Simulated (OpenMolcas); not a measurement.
# CCSD[T]/Ahlrichs_VTZ run of SiNH4Cl (SMILES N[SiH2]Cl)

What is the vertical ionisation energy of SiNH4Cl at CCSD[T]/Ahlrichs_VTZ? 

The results are computed with OpenMolcas 26.06.

12 further runs of the same task are left out: 1 that didn't finish, 11 set aside as unsound or not needed.

## 1. The structure to begin with

The species is SiNH4Cl (7 atoms), meant as a singlet with charge 0. As SMILES, `N[SiH2]Cl`. The shape is that of a GFN2-xTB optimisation. This is one conformer, not always the lowest.

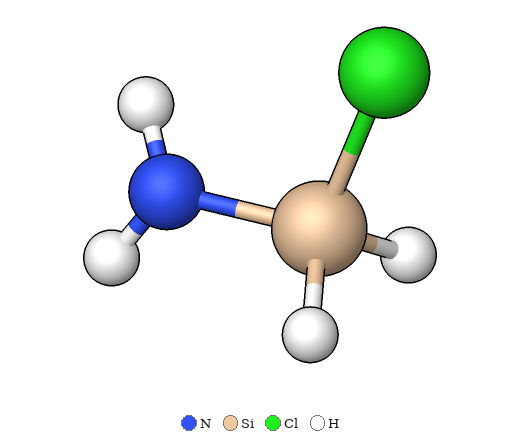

Viewed from a chosen angle; nitrogen blue, silicon light orange, chlorine green, hydrogen white.

## 2. The energy at CCSD[T]/Ahlrichs_VTZ

job.input reads:

```
* ClH4NSi CCSD[T]

&gateway
 coord
 7
 angstrom
 N       -0.830310      -0.136280      -0.656380
 Si       0.587000       0.113460       0.279180
 Cl       0.549660      -1.325430       1.687720
 H       -1.001790       0.425890      -1.472010
 H       -1.697480      -0.384660      -0.208170
 H        0.675410       1.392830       0.987560
 H        1.717510      -0.085810      -0.617910
 basis = Ahlrichs_VTZ
 group = NoSym

&seward

&scf
 prorbitals = 1

&rasscf
 fileorb = $Project.ScfOrb
 spin = 1
 nactel = 0 0 0
 inactive = 21
 ras2 = 0
 outorbitals = Canonical
 orblisting = Few

&motra
 jobiph
 frozen = 11

&ccsdt
 cct
 triples = 1
 iterations = 50
 extrapolation = 5 4
```

The run is started by

```console
$ export MOLCAS_MEM=1860
$ pymolcas job.input > job.log
```

Output:

```text
--- Start Module: gateway ---
[...]
--- Stop Module: gateway /rc=_RC_ALL_IS_WELL_ ---
[...]
      Basis functions           71
[...]
       Convergence after  10 Iterations
[...]
::    Total SCF energy                               -805.2165188266
[...]
      Total spin, S                                     0.0000000000
[...]
      Number of active orbitals                  0
[...]
      Spin quantum number                      0.0
[...]
      Active orbitals                            0
[...]
      Number of CSFs                             1
[...]
      Number of root(s) required                 1
[...]
      Convergence after  4 iterations
[...]
      Natural orbitals and occupation numbers for root  1
      ************************************************************************************************************************
      *                                                    Final results                                                     *
      ************************************************************************************************************************
[...]
::    RASSCF root number  1 Total energy:   -805.21651883
[...]
      Total electronic charge=   42.000000
      Total            charge=   -0.000000
[...]
      Dipole Moment (debye):
      Origin of the operator (angstrom)=    0.2928   -0.5399    0.6954
                   X= -7.8471E-01               Y=  2.6876E+00               Z= -1.6668E+00           Total=  3.2584E+00
      Quadrupole Moment (debye*angstrom):
[...]
--- Start Module: motra ---
[...]
      *** WARNING: Default frozen orbitals is overwritten by user input.
      *** Default values:   8
[...]
--- Stop Module: motra /rc=_RC_ALL_IS_WELL_ ---
--- Start Module: ccsdt ---
[...]
      Convergence after                     9  Iterations
      Total energy (diff) :    -805.46561741       0.00000002
[...]
       CCSD     =      -805.4656174093735
[...]
--- Stop Module: ccsdt /rc=_RC_ALL_IS_WELL_ ---
[...]
```

It took 24 s on 1 thread of Arm Neoverse N1, shared host; peak memory 0.42 GiB.

## 3. The doublet cation at the same level

job.input reads:

```
* ClH4NSi CCSD[T]

&GATEWAY
  COORD
  7
  angstrom
  N       -0.830310      -0.136280      -0.656380
  Si       0.587000       0.113460       0.279180
  Cl       0.549660      -1.325430       1.687720
  H       -1.001790       0.425890      -1.472010
  H       -1.697480      -0.384660      -0.208170
  H        0.675410       1.392830       0.987560
  H        1.717510      -0.085810      -0.617910
  BASIS = Ahlrichs_VTZ
  GROUP = NoSym

&SEWARD

&SCF
  UHF
  CHARGE = 1
  SPIN = 2
  PRORBITALS = 1

&RASSCF
  FILEORB = $Project.UnaOrb
  SPIN = 2
  NACTEL = 1 0 0
  INACTIVE = 20
  RAS2 = 1
  OUTORBITALS = Canonical
  ORBLISTING = Few

&MOTRA
  JOBIPH
  FROZEN = 11

&CCSDT
  CCT
  TRIPLES = 1
  ITERATIONS = 50
  EXTRAPOLATION = 5 4
```

The run is started by

```console
$ export MOLCAS_MEM=1860
$ pymolcas job.input > job.log
```

Output:

```text
--- Start Module: gateway ---
[...]
--- Stop Module: gateway /rc=_RC_ALL_IS_WELL_ ---
[...]
      Basis functions           71
[...]
       Convergence after  18 Iterations
[...]
::    Total SCF energy                               -804.8875406406
[...]
      Total spin, S                                     0.5059028503
[...]
      Number of active orbitals                  1
[...]
      Spin quantum number                      0.5
[...]
      Active orbitals                            1
[...]
      Number of CSFs                             1
[...]
      Number of root(s) required                 1
[...]
      Convergence after 10 iterations
[...]
      printout of CI-coefficients larger than  0.05 for root  1
      energy=    -804.884364
      conf/sym  1     Coeff  Weight
             1  u   1.00000 1.00000
      Natural orbitals and occupation numbers for root  1
      sym 1:   1.000000
      ************************************************************************************************************************
      *                                                    Final results                                                     *
[...]
::    RASSCF root number  1 Total energy:   -804.88436442
[...]
      Total electronic charge=   41.000000
      Total            charge=    1.000000
[...]
      Dipole Moment (debye):
      Origin of the operator (angstrom)=    0.2928   -0.5399    0.6954
                   X= -4.3925E+00               Y=  4.5348E+00               Z= -6.5684E+00           Total=  9.1106E+00
      Center of Charge (angstrom)
[...]
--- Start Module: motra ---
[...]
      *** WARNING: Default frozen orbitals is overwritten by user input.
      *** Default values:   8
[...]
--- Stop Module: motra /rc=_RC_ALL_IS_WELL_ ---
--- Start Module: ccsdt ---
[...]
      Convergence after                    19  Iterations
      Total energy (diff) :    -805.11373368       0.00000009
[...]
       CCSD     =      -805.1137336819723
[...]
--- Stop Module: ccsdt /rc=_RC_ALL_IS_WELL_ ---
[...]
```

Wall time 34 s (1 thread of Arm Neoverse N1, shared host); peak memory 0.42 GiB.

## 4. What came out

At CCSD[T]/Ahlrichs_VTZ, 11 core orbitals frozen:

| quantity | value |
| --- | --- |
| singlet SiNH4Cl: total energy | -805.47271 Eh |
| singlet SiNH4Cl: dipole moment (mean-field density) | 3.26 D |
| singlet SiNH4Cl: HOMO energy (Hartree–Fock orbitals) | -11.19 eV |
| singlet SiNH4Cl: LUMO energy (Hartree–Fock orbitals) | 3.31 eV |
| singlet SiNH4Cl: HOMO–LUMO gap (Hartree–Fock orbitals) | 14.50 eV |
| singlet SiNH4Cl: correlation energy (11 core orbitals frozen) | -256.2 mEh |
| doublet cation: total energy | -805.12019 Eh |
| vertical ionisation energy (to the doublet cation) | 9.592 eV |

In words: The vertical ionisation energy comes to 9.59 eV (926 kJ/mol). Mulliken charges (singlet SiNH4Cl) of the mean-field density run from -1.13 on N1 to +1.12 on Si2; they depend strongly on the basis.
